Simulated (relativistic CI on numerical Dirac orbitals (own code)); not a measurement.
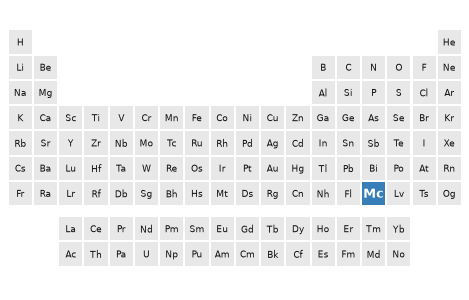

Fig. 1: The place of moscovium in the periodic table.

Relativistic CI calculation, with input and output: Mc

Mc. Level asked for: Dirac-Coulomb-Breit CI, KLI orbitals optimised for each configuration, model QED (radiative potential, 1s self-energy scaled to tabulated hydrogen-like ionisation energies), numerical settings as typed (relativistic CI on numerical Dirac orbitals, in-house).

What the run reported:

| quantity | value |
| --- | --- |
| outcome | not converged |
| hardware | 1 CPU thread, shared host |

What went wrong:

This input holds a deliberate fault: speed of light. The run did not meet its convergence test, so its last values are not results. To bear in mind: SCF of 1s2 2s2 2p6 3s2 3p6 3d10 4s2 4p6 4d10 4f14 5s2 5p6 5d10 5f14 6s2 6p6 6d10 7s2 7p3 stopped: an orbital could not be found.

Input file:
```
atom Mc  Z=115  charge=0  electrons=115
nucleus A=290  rms_radius_fm=6.1036
hamiltonian dirac-coulomb  breit=on  qed=on  c_scale=0.2
orbitals kli  potential=per-configuration
slater_scale 1
correlation none
mixing on
grid step=0.0125 r_max=323.6
scf mixing=0.4 start=green max_iterations=54 tolerance=2e-08 node_fill=0.05
configurations
  [Rn] 5f14 6d10 7s2 7p3
end
```

The run was one of a batch that the task file lists, launched with:
```bash
python <driver script> task.json out
```

The program writes its results to a structured record and prints no log; tables and figures of this report are taken from that record.
